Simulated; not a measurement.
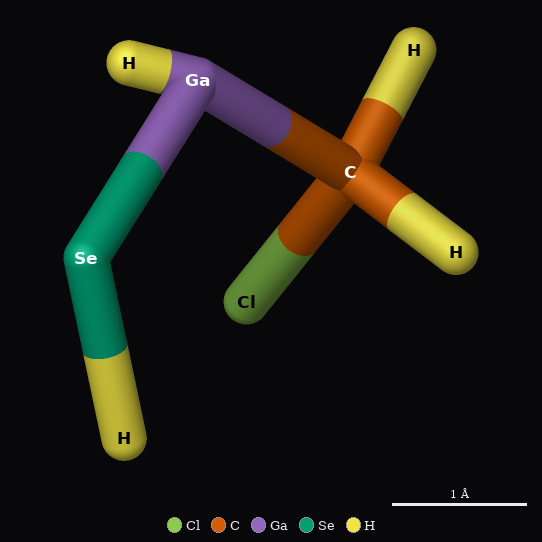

The picture shows the input geometry.

The calculation was set up as follows.

```yaml
crystal:
  periodic: [false, false, false]
  atoms:
    - {symbol: Cl, position_ang: [-1.957800, -0.908900, -0.103800]}
    - {symbol: C, position_ang: [-0.815300, 0.348100, -0.624300]}
    - {symbol: Ga, position_ang: [0.525600, 0.801600, 0.607800]}
    - {symbol: Se, position_ang: [1.948000, -0.591100, 0.967200]}
    - {symbol: H, position_ang: [-1.316400, 1.318200, -0.797400]}
    - {symbol: H, position_ang: [-0.334000, 0.042200, -1.571900]}
    - {symbol: H, position_ang: [0.717900, 0.792400, 1.126000]}
    - {symbol: H, position_ang: [1.324100, -1.859700, 0.340500]}
basis:
  gaussian: {orbitals: def2-SVP}
hamiltonian: {xc: pbe, dispersion: d4}
relax: {f_tol: 0.03, max_steps: 200}
```

Command:

```sh
dft run in.yaml --threads 4 --pin off --events-out ev --progress --plain --max-ram 10444MiB
```

Output (its end):

```
mean field -131309.45193418 eV, -4825.5333538377 hartree, gradient 9.7e-6 eV, S^2 0.000000; 1 other end points of the search recorded, 0 dependent functions left out
the calculation of the forces begins
reference -131309.45197026 eV, -4825.5333551638 hartree; 46, 46 occupied and 70, 70 virtual orbitals, 1286 factors
Total energy: -131309.66518282 eV, -4825.5411905808 hartree
Atom 0 at    -2.213410    -0.420308     0.169278 Å, force     0.000567     0.001413    -0.003614 eV/Å
Atom 1 at    -0.819822     0.319644    -0.747749 Å, force     0.007965     0.003919    -0.020104 eV/Å
Atom 2 at     0.494544     0.498916     0.736010 Å, force     0.004410     0.002211     0.007840 eV/Å
Atom 3 at     2.158165    -1.133430     0.970010 Å, force    -0.005237     0.015344    -0.000848 eV/Å
Atom 4 at    -1.173547     1.271422    -1.188360 Å, force     0.005391    -0.013966     0.012103 eV/Å
Atom 5 at    -0.532189    -0.382237    -1.553385 Å, force    -0.007892     0.009810     0.017517 eV/Å
Atom 6 at     0.409352     1.603937     1.849994 Å, force    -0.001442    -0.013922    -0.012061 eV/Å
Atom 7 at     1.769008    -1.815144    -0.291696 Å, force    -0.003762    -0.004809    -0.000833 eV/Å
Dipole moment:     0.027922     0.149630    -0.370930 e Å
```

Run time: the calculation behind this (8 atoms in its input) took 18 s (wall time) on 4 threads of Intel Xeon 6975P-C. The host was shared with other jobs. The program was a development build.
